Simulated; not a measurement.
# Offsets and T(E) for PbI2/CaI2, part 2 of 3

Aim: the band alignment of PbI2/CaI2 and what a thin layer of the second crystal passes. The lead is PbI2 1T layers and the layer set into it CaI2 1T layers, on a common net of side 4.49 Å (-2.0 % and +0.0 % against typed lattice constants near PBE's). Layer spacings come from each crystal relaxed along the normal on that net, and the joins take the mean spacing. The first steps treat the bulk crystals alone.

PBE+D3(BJ) DFT, plane waves, PAW files (the session's first sound run).

So far. Step 3 (Band edges, strain 0, crystal CaI2 1T layers): The searched edges give 3.40 eV, as on the mesh.

The structure was built from a prototype and need not be the compound's stable phase.

## Step 4: Relaxing along the normal, strain -0.0197, crystal PbI2 1T layers

This step: PBE+D3(BJ) DFT, plane waves, PAW files.

System of this step: PbI2. It takes space group P-3m1 (No. 164, trigonal). Conventional cell: a = 4.490 Å, b = 4.490 Å, c = 6.980 Å, α = 90.00°, β = 90.00°, γ = 120.00°. Nearest to I lie 3 Pb at 3.19 Å. Nearest to Pb lie 6 I at 3.19 Å. Farther neighbours and most contacts between anions are not listed.

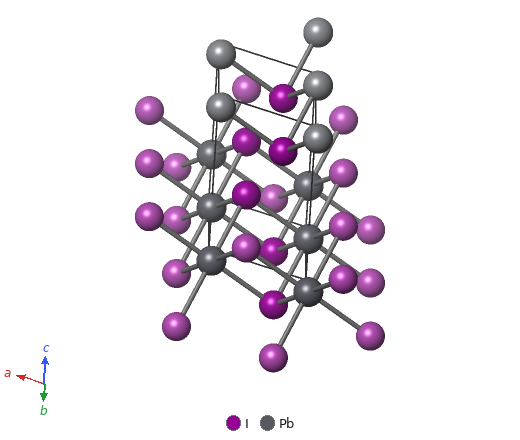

The cell of this step (iodine purple, lead dark grey). 1×2×1 cells are drawn. Some periodic images of atoms are drawn too.

The crystal is held to the common net and relaxed along the normal.

input.yaml reads:

```yaml
crystal:
  lattice:
    - [4.49, 0.0, 0.0]
    - [-2.245, 3.888454063, 0.0]
    - [0.0, 0.0, 6.98]
  atoms:
    - { symbol: I, position: [0.3333333333, 0.6666666667, 0.0] }
    - { symbol: Pb, position: [0.0, 0.0, 0.2664756447] }
    - { symbol: I, position: [0.6666666667, 0.3333333333, 0.5329512894] }
kpoints:
  mp_grid: { grid: [6, 6, 4] }
scf:
  occupations: { method: fixed }
  max_iter: 120
hamiltonian:
  xc: pbe
  dispersion: d3bj
output: {}
relax:
  f_tol: 0.01
  max_steps: 40
  cell: { fix: [a, b, angles] }
```

Launch:

```console
> dft run input.yaml --threads 4 --pin off --max-ram 8192MiB --backend cpu --events-out ev --progress --plain --runs-dir out
```

Numbers of over 12 decimals in the logs are rounded to 6 here.

The program printed:

```text
[...]
Crystal: 3 atoms, lattice volume = 121.865 Å³
Basis set: ecut = 420 eV, 2417 PW (Γ), exchange–correlation on 64×64×96 points (8 copies of the dense FFT grid, shifted against one another)
Bands: 29, of which v1, the nominal top of the filled ones, is band 24 counted from 1 (23 counted from 0)
Symmetry: 12 space group operations
[...]
k-points: 24 of 144
[...]
SCF iter   1: F=—  HF=-26935.079126 eV  |F-HF|=—  |Δ(HF+E_count)|=         —  Δρ=6.46e-4  dr2=3.89e-4  ethr=1.77e-3  ⟨swp⟩=5.2  Hψ=2611  notcnv=0  defer=60
[...]
SCF iter   6: F=-26935.077474 eV  HF=-26935.077474 eV  |F-HF|=4.75e-8  |Δ(HF+E_count)|=   2.80e-7  Δρ=8.85e-6  dr2=6.03e-8  ethr=2.08e-10  ⟨swp⟩=4.0  Hψ=3032  notcnv=0
SCF 1 converged in 6 iterations: F = -26935.077474 eV  dr2 = 6.03e-8
[...]
relax step   1: F+E_penalty+E_count = -26935.07747412 eV  Δ(F+E_penalty+E_count) = +0.000e0 eV  max|allowed force component| = 2.724e-1 eV/Å  Δτ_max = 0.0000 Å  P = +1.271 GPa  Ω = 121.865 Å³  fix = [a, b, alpha, beta, gamma]  reactions: a +1.298, b +1.298 GPa  (6 SCF iters, dr2 threshold 1.00e-7 eV, accepted)
Crystal: 3 atoms, lattice volume = 121.599 Å³
Basis set: ecut = 420 eV, 2381 PW (Γ), exchange–correlation on 64×64×96 points (8 copies of the dense FFT grid, shifted against one another)
[...]
SCF iter   6: F=-26935.088833 eV  HF=-26935.088833 eV  |F-HF|=3.70e-9  |Δ(HF+E_count)|=   2.62e-7  Δρ=4.43e-6  dr2=3.24e-8  ethr=6.25e-10  ⟨swp⟩=5.0  Hψ=2234  notcnv=0
SCF 2 converged in 6 iterations: F = -26935.088833 eV  dr2 = 3.24e-8
relax step   2: F+E_penalty+E_count = -26935.08883299 eV  Δ(F+E_penalty+E_count) = -1.136e-2 eV  max|allowed force component| = 1.404e-1 eV/Å  Δτ_max = 0.0936 Å  P = +0.125 GPa  Ω = 121.599 Å³  energy of the carried Pulay correction = +2.802e-5 eV  fix = [a, b, alpha, beta, gamma]  reactions: a +0.253, b +0.253 GPa  (6 SCF iters, dr2 threshold 3.00e-7 eV, accepted)
Crystal: 3 atoms, lattice volume = 122.402 Å³
[...]
SCF iter   5: F=-26935.094410 eV  HF=-26935.094410 eV  |F-HF|=1.43e-9  |Δ(HF+E_count)|=   2.33e-7  Δρ=5.24e-6  dr2=6.23e-8  ethr=6.25e-10  ⟨swp⟩=5.0  Hψ=2334  notcnv=0
SCF 3 converged in 5 iterations: F = -26935.094410 eV  dr2 = 6.23e-8
relax step   3: F+E_penalty+E_count = -26935.09440963 eV  Δ(F+E_penalty+E_count) = -5.577e-3 eV  max|allowed force component| = 5.691e-4 eV/Å  Δτ_max = 0.0397 Å  P = +0.405 GPa  Ω = 122.402 Å³  energy of the carried Pulay correction = -5.641e-5 eV  fix = [a, b, alpha, beta, gamma]  reactions: a +0.514, b +0.514 GPa  (5 SCF iters, dr2 threshold 3.00e-7 eV, accepted)
[...]
relax step   4: F+E_penalty+E_count = -26935.09492686 eV  Δ(F+E_penalty+E_count) = -5.172e-4 eV  max|allowed force component| = 3.698e-3 eV/Å  Δτ_max = 0.0084 Å  P = +0.295 GPa  Ω = 123.273 Å³  energy of the carried Pulay correction = -1.474e-4 eV  fix = [a, b, alpha, beta, gamma]  reactions: a +0.430, b +0.430 GPa  (4 SCF iters, dr2 threshold 8.90e-8 eV, accepted)
[...]
SCF iter   7: F=-26935.095064 eV  HF=-26935.095064 eV  |F-HF|=1.09e-11  |Δ(HF+E_count)|=  2.15e-10  Δρ=6.16e-8  dr2=8.86e-12  ethr=1.00e-12  ⟨swp⟩=5.2  Hψ=3540  notcnv=0
SCF 5 converged in 7 iterations: F = -26935.095064 eV  dr2 = 8.86e-12
relax step   5: F+E_penalty+E_count = -26935.09506425 eV  Δ(F+E_penalty+E_count) = -1.374e-4 eV  max|allowed force component| = 3.688e-3 eV/Å  Δτ_max = 0.0000 Å  P = +0.295 GPa  Ω = 123.273 Å³  fix = [a, b, alpha, beta, gamma]  reactions: a +0.429, b +0.429 GPa  stress off target by 2.67e-2 GPa on what of the cell is left free  SCF on the basis re-selected at this cell (its energy is not comparable with the rows above)  (7 SCF iters)
basis re-selected at this cell: Δ(F+E_penalty+E_count) = -1.374e-4 eV, ΔP = -0.000 GPa vs the last step (what re-selecting the basis moved, of the pressure what is left beyond the Pulay correction that the steps carried, after the strain that the cell walked since its last selection, with what the two solves' SCF thresholds leave and, on support functions, any second-order correction that the steps lacked; it is no m [...]
SCF converged after 7 iterations
Free energy (F): -26935.095064 eV
[...]
Internal energy: -26935.095064 eV  (E = F + TS)
E sigma→0 (E₀):  -26935.095064 eV
Fermi energy:    5.502934 eV
[...]
--- Forces (eV/Å), atoms counted from 1 ---
  atom   1  I     -0.00000000    -0.00000000     0.00368753
  atom   2  Pb     0.00000000    -0.00000000     0.00000000
  atom   3  I      0.00000000     0.00000000    -0.00368753
  max |Σ_I F_I| component: 4.34e-19 eV/Å
--- Stress (GPa, compression-positive) ---
        0.429348       0.000000       0.000000
        0.000000       0.429348       0.000000
        0.000000       0.000000       0.026684
  P = ⅓ Tr σ = 0.2951 GPa (2.951 kbar)
--- Relaxed structure (4 steps of the walk, 4 accepted, 1 SCFs on fresh bases) ---
[...]
cell:  # Å, volume = 123.2731 Å³
    - [4.490000, 0, 0]
    - [-2.245000, 3.888454, 0]
    - [0, 0, 7.060657]
  atoms:
    - { symbol: I, position: [0.333333, 0.666667, -0.00650872] }
    - { symbol: Pb, position: [0, 0, 0.266476] }
    - { symbol: I, position: [0.666667, 0.333333, 0.539460] }
```

The job ended after 4.7 s (4 threads of Arm Neoverse V2, shared host; peak memory 0.46 GiB).

Step by step:

| step | energy less that of the first step (eV) | largest force component (eV/Å) | pressure (GPa) | volume (Å³) |
| --- | --- | --- | --- | --- |
| 1 | 0.0000 | 0.2724 | 1.27 | 121.86 |
| 2 | -0.0114 | 0.1404 | 0.13 | 121.60 |
| 3 | -0.0169 | 0.0006 | 0.41 | 122.40 |
| 4 | -0.0175 | 0.0037 | 0.30 | 123.27 |
| 5* | -0.0176 | 0.0037 | 0.30 | 123.27 |

Relaxation steps marked * repeat the geometry before them on a plane-wave basis chosen anew for their cell, so energy and pressure can jump there.

The run keeps the 12 symmetry operations that it works with, so distortions that break them were not tested.

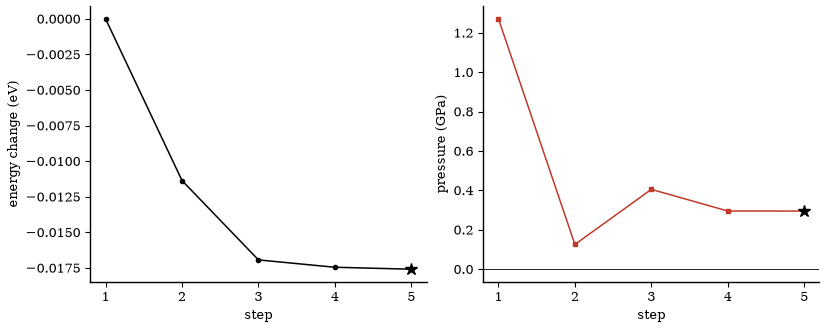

Energy and pressure along the relaxation. Stars mark steps on a basis chosen anew.

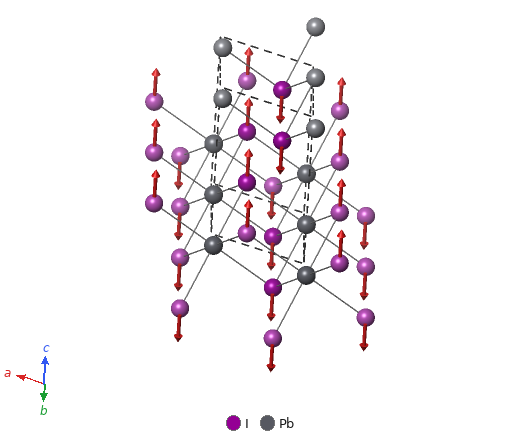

Displacements in the relaxation, exaggerated, measured against the changing cell; the longest in the cell stands for 0.05 Å. 1×2×1 cells are drawn. Some periodic images of atoms are drawn too.

| conventional cell, symmetrised | before | after | change |
| --- | --- | --- | --- |
| a (Å) | 4.490 | 4.490 | +0.0 % |
| b (Å) | 4.490 | 4.490 | +0.0 % |
| c (Å) | 6.980 | 7.061 | +1.2 % |
| volume (Å³/atom) | 40.62 | 41.09 | +1.2 % |

The atoms that moved most (Å, as changes of fractional coordinates times the final cell):

| atom | dx | dy | dz | length |
| --- | --- | --- | --- | --- |
| I3 | 0.000 | 0.000 | 0.046 | 0.046 |
| I1 | 0.000 | 0.000 | -0.046 | 0.046 |

Final coordinates:

```xyz
3
Lattice="4.4900 0.0000 0.0000 -2.2450 3.8885 0.0000 0.0000 0.0000 7.0607" Properties=species:S:1:pos:R:3 pbc="T T T"
I     0.0000    2.5923   -0.0460
Pb    0.0000    0.0000    1.8815
I     2.2450    1.2962    3.8089
```

This step gave:

- free energy: -26935.0951 eV
- Fermi energy: 5.503 eV
- pressure: 0.2951 GPa

The relaxation ends with a largest force component of 0.0037 eV/Å.

## Step 5: Band edges, strain -0.0197, crystal PbI2 1T layers

This step: PBE DFT, plane waves, PAW files.

The band edges of the next crystal.

input.yaml reads:

```yaml
crystal:
  lattice:
    - [4.49, 0.0, 0.0]
    - [-2.245, 3.888454063, 0.0]
    - [0.0, 0.0, 7.0606572129]
  atoms:
    - { symbol: I, position: [0.3333333333, 0.6666666667, -0.0065087204] }
    - { symbol: Pb, position: [0.0, 0.0, 0.2664756447] }
    - { symbol: I, position: [0.6666666667, 0.3333333333, 0.5394600098] }
kpoints:
  mp_grid: { grid: [6, 6, 4] }
  band_path: { path: [VBM, CBM], npoints: 24 }
scf:
  occupations: { method: fixed }
  max_iter: 120
hamiltonian:
  xc: pbe
output:
  eigenvalues: true
checkpoint:
  write: PbI2.run
  compress: false
  write_wavefunctions: false
```

The program printed:

```text
[...]
Crystal: 3 atoms, lattice volume = 123.273 Å³
Basis set: ecut = 420 eV, 2417 PW (Γ)
Bands: 29, of which v1, the nominal top of the filled ones, is band 24 counted from 1 (23 counted from 0)
Symmetry: 12 space group operations
[...]
k-points: 24 of 144
[...]
SCF iter   1: F=—  HF=-26934.167573 eV  |F-HF|=—  |Δ(HF+E_count)|=         —  Δρ=6.28e-4  dr2=4.04e-4  ethr=1.77e-3  ⟨swp⟩=5.4  Hψ=2588  notcnv=0  defer=63
[...]
SCF iter   6: F=-26934.165913 eV  HF=-26934.165913 eV  |F-HF|=1.01e-9  |Δ(HF+E_count)|=   1.57e-7  Δρ=4.21e-6  dr2=1.86e-8  ethr=2.08e-10  ⟨swp⟩=9.6  Hψ=3850  notcnv=0
SCF 1 converged in 6 iterations: F = -26934.165913 eV  dr2 = 1.86e-8
[...]
SCF converged after 6 iterations
Free energy (F): -26934.165913 eV
[...]
Internal energy: -26934.165913 eV  (E = F + TS)
E sigma→0 (E₀):  -26934.165913 eV
Fermi energy:    5.502932 eV
[...]
--- Band table (eV; the first three rows and the last of 24) ---
  k-point 0: bands = [... 20 lower, 4.4599, 4.5089, 4.5089, 4.5286, 8.0115, 8.7964, 8.7964, 11.9099, ... 1 higher]
  k-point 1: bands = [... 20 lower, 4.3483, 4.6424, 4.6424, 5.1563, 7.8629, 8.7011, 8.7011, 11.8274, ... 1 higher]
  k-point 2: bands = [... 20 lower, 4.2985, 4.7147, 4.7147, 5.5029, 7.7019, 8.6099, 8.6099, 11.6064, ... 1 higher]
  k-point 23: bands = [... 20 lower, 2.6338, 4.5572, 4.5572, 5.2150, 8.4916, 8.4916, 9.4225, 12.4962, ... 1 higher]
```

Run time: 4.2 s. Hardware: 4 threads; peak memory 0.42 GiB; 15 s of CPU time.

This step gave:

```yaml
free_energy: -26934.1659 eV
gap_on_the_k_mesh: 2.199 eV
gap_on_path: 2.199 eV, by band count; negative where bands overlap
edge_places_on_path: 0, 0 1/A along the path
```

Levels at VBM (eV): -6.94, -2.25, -1.20, -1.20, -0.79, -0.79, 0.00, 2.20, 3.11, 3.11, 6.10, 7.30.

The searched edges give 2.20 eV, as on the mesh.

## Step 6: Transmission through the layer, stack PbI2 12 / CaI2 3, barrier thickness 6.78 Å

This step: PBE DFT, plane waves, PAW files; ballistic transmission by layer matching, the first crystal as both leads.

System of this step: PbI2 (12) / CaI2 (3). The cell holds 15 atoms: 10 I, 4 Pb and 1 Ca. Its edges and angles: a = 4.490 Å, b = 4.490 Å, c = 35.097 Å, α = 90.0°, β = 90.0°, γ = 120.0°. Regions: 0: PbI2, 12 atoms (8 I and 4 Pb); 1: CaI2, 3 atoms (2 I and 1 Ca). The structure's axis is c.

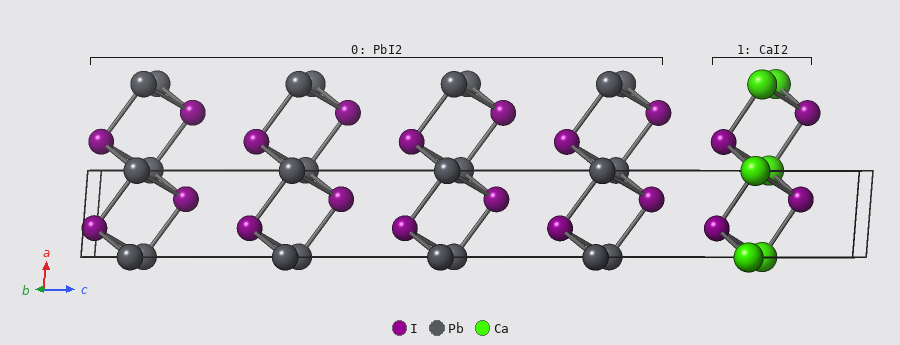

The cell of this step (iodine purple, lead dark grey, calcium green). 2×1×1 cells are drawn. Some periodic images of atoms are drawn too.

The layer is set into the first crystal, whose middle serves as both leads. T(E) is solved over a window about the lead's gap, at the wavevectors (0, 0).

input.yaml reads:

```yaml
crystal:
  lattice:
    - [4.49, 0.0, 0.0]
    - [-2.245, 3.888454063, 0.0]
    - [0.0, 0.0, 35.0970095278]
  atoms:
    - { symbol: I, position: [0.3333333333, 0.6666666667, 0.0] }
    - { symbol: Pb, position: [0.0, 0.0, 0.0549177566] }
    - { symbol: I, position: [0.6666666667, 0.3333333333, 0.1098355132] }
    - { symbol: I, position: [0.3333333333, 0.6666666667, 0.201175465] }
    - { symbol: Pb, position: [0.0, 0.0, 0.2560932216] }
    - { symbol: I, position: [0.6666666667, 0.3333333333, 0.3110109782] }
    - { symbol: I, position: [0.3333333333, 0.6666666667, 0.4023509301] }
    - { symbol: Pb, position: [0.0, 0.0, 0.4572686867] }
    - { symbol: I, position: [0.6666666667, 0.3333333333, 0.5121864432] }
    - { symbol: I, position: [0.3333333333, 0.6666666667, 0.6035263951] }
    - { symbol: Pb, position: [0.0, 0.0, 0.6584441517] }
    - { symbol: I, position: [0.6666666667, 0.3333333333, 0.7133619083] }
    - { symbol: I, position: [0.3333333333, 0.6666666667, 0.806688084] }
    - { symbol: Ca, position: [0.0, 0.0, 0.8566809541] }
    - { symbol: I, position: [0.6666666667, 0.3333333333, 0.9066738243] }
kpoints:
  mp_grid: { grid: [6, 6, 1] }
scf:
  occupations: { method: fixed }
  max_iter: 120
hamiltonian:
  xc: pbe
output:
  eigenvalues: true
  transmission:
    leads: [[4, 7]]
    kpoints: [[0.0, 0.0]]
    e_range: [-1.5, 4.2]
    de: 0.07
  write_potential: true
  write_density: true
  volumetric_format: npy
```

The program printed:

```text
[...]
Crystal: 15 atoms, lattice volume = 612.764 Å³
Basis set: ecut = 420 eV, 12015 PW (Γ)
Bands: 142, of which v1, the nominal top of the filled ones, is band 118 counted from 1 (117 counted from 0)
Symmetry: 12 space group operations
[...]
k-points: 7 of 36
[...]
SCF iter   1: F=—  HF=-124584.237506 eV  |F-HF|=—  |Δ(HF+E_count)|=         —  Δρ=6.37e-4  dr2=6.70e-3  ethr=1.77e-3  ⟨swp⟩=5.1  Hψ=3334  notcnv=0  defer=145
[...]
SCF iter   9: F=-124584.236188 eV  HF=-124584.236188 eV  |F-HF|=1.31e-9  |Δ(HF+E_count)|=   6.48e-9  Δρ=1.33e-6  dr2=1.62e-8  ethr=4.24e-11  ⟨swp⟩=17.3  Hψ=5658  notcnv=0
SCF 1 converged in 9 iterations: F = -124584.236188 eV  dr2 = 1.62e-8
[...]
transmission: 10 of 49 steps passed
transmission: 18 of 49 steps passed
[...]
transmission: 49 of 49 steps passed
SCF converged after 9 iterations
Free energy (F): -124584.236188 eV
[...]
Internal energy: -124584.236188 eV  (E = F + TS)
E sigma→0 (E₀):  -124584.236188 eV
Fermi energy:    5.331699 eV
[...]
--- Band table (eV; the first three rows and the last of 7) ---
  k-point 0: bands = [... 114 lower, 4.6034, 5.0057, 5.0989, 5.3317, 7.5959, 7.6857, 7.7609, 7.8554, ... 20 higher]
  k-point 1: bands = [... 114 lower, 4.9390, 5.0251, 5.0988, 5.2018, 8.0201, 8.1192, 8.2490, 8.3681, ... 20 higher]
  k-point 2: bands = [... 114 lower, 4.5230, 4.6348, 4.8189, 4.9522, 8.0486, 8.1836, 8.3315, 8.5321, ... 20 higher]
  k-point 6: bands = [... 114 lower, 4.4746, 4.6726, 4.8643, 5.0307, 8.4502, 8.4502, 8.6631, 8.6631, ... 20 higher]
--- Transmission ---
  basis      : 151 plane waves across, 49 finite elements along
  points     : 1, as listed
  energies   : 82 from -1.500000 to 4.170000 eV about the Fermi level, 0.070000 eV apart; the leads are filled to 1.132118 eV, and channels, transmission and decay are at 1.160000 eV
  crystal 0  : I2Pb1, at the sites [4, 7], period 7.0607 Å, over 28.24 Å; its Hamiltonian steps by up to 12.6 meV
    offset         : up to 0.0000 Å between an atom of the period and one for which it stands
    channels       : 0.000000e0 a spin
    conductance    : none, the energies end too early or step too widely for 300 K: set another output.transmission.e_range or a lower de, or, where they end at an eighth of basis.ecutwfc, a higher one
    slowest decay  : 0.2869 /Å at (0.0000, 0.0000)
  junction   : crystal 0 to crystal 0, 12.52 to 40.55 Å
    transmission   : 0.000000e0 a spin
[...]
```

Elapsed: 18 s, on 4 threads; peak memory 2 GiB; 70 s of CPU time.

Numbers from this step:

```
free energy                                     : -124584.2362 eV
Fermi energy                                    : 5.332 eV
gap on the k-mesh                               : 2.264 eV
potential step in the lower lead                : 12.6 meV
slowest decay in the lead, at its filling level : 0.2869 Å⁻¹
```

One spin. The transmission, mean over the listed wavevectors by energy, zero at the highest filled level on the SCF mesh:

| energy (eV) | transmission, mean over the listed wavevectors |
| --- | --- |
| -1.5000 | 0.951 |
| -1.2200 | 0 |
| -1.0100 | 0.312 |
| -0.8000 | 2.09 |
| -0.7300 | 0.996 |
| -0.5200 | 0.921 |
| -0.2400 | 0.619 |
| -0.0300 | 0.214 |
| 0.2500 | 0 |
| 0.5300 | 0 |
| 0.7400 | 0 |
| 1.0200 | 0 |
| 1.2300 | 0 |
| 1.5100 | 0 |
| 1.7200 | 0 |
| 2.0000 | 0 |
| 2.2800 | 0.0986 |
| 2.4900 | 0.0629 |
| 2.7700 | 0 |
| 2.9800 | 0 |
| 3.2600 | 0.00686 |
| 3.4700 | 0 |
| 3.7500 | 0 |
| 4.0300 | 0 |

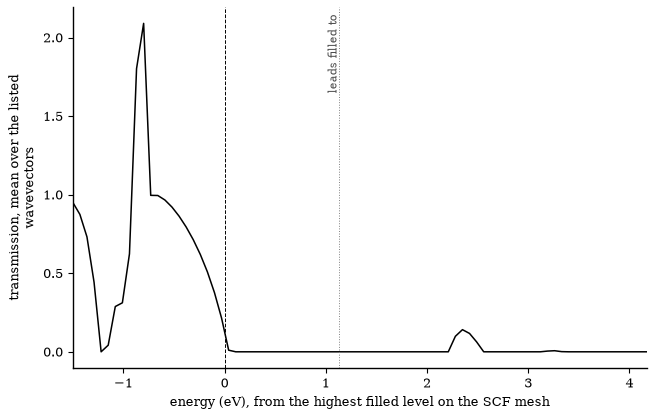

Transmission, mean over the listed wavevectors, plotted against energy.

Lower lead, k parallel (0, 0); values up to 1.5 1/Å, a degenerate pair printed once or twice; energies at which all values exceed this have no row. Table of Im kz of the slowest decaying states by energy, zero at the highest filled level on the SCF mesh:

| energy (eV) | decay 1 (Å⁻¹) | decay 2 (Å⁻¹) | decay 3 (Å⁻¹) | decay 4 (Å⁻¹) |
| --- | --- | --- | --- | --- |
| -1.01 | 0.0358 | 1.11 | 1.13 | - |
| -0.03 | 0.487 | 1.01 | 1.09 | - |
| 1.02 | 0.281 | 0.547 | 0.892 | 1.03 |
| 2.00 | 0.207 | 0.486 | 0.789 | 0.965 |
| 2.98 | 0.248 | 0.290 | 0.692 | 0.884 |
| 4.03 | 0.368 | 0.381 | 0.601 | 0.781 |

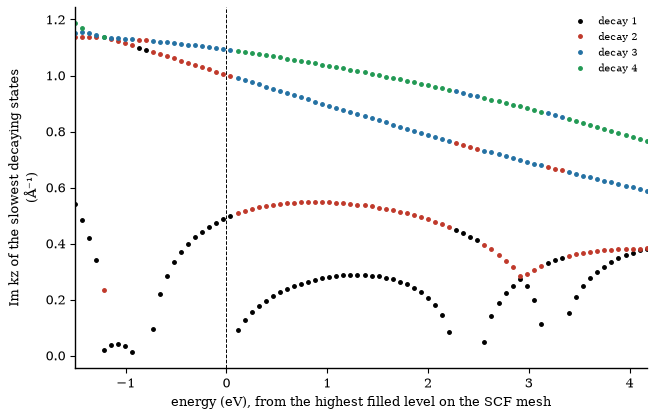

Im kz of the slowest decaying states, plotted against energy.

At the listed wavevectors the lead's channels close after +0.04 eV and open again at +2.28 eV (grid energies). At +2.48 eV, 0.2 eV over the upper of these grid energies, the mean transmission is 0.071, and at -0.16 eV it is 0.49. In the worse lead the potential repeats within 13 meV, which the program lets pass.

[end of part 2 of 3]

[Logs are printed without paths, hosts, clocks, repeated set-up lines and the standing remarks that a program may print on its own settings, such as how far it seeks lower states.]

[Hosts, paths, dates, database ids (printed as entryN), source tags and the programs' standing remarks are cut or masked in the printed files.]
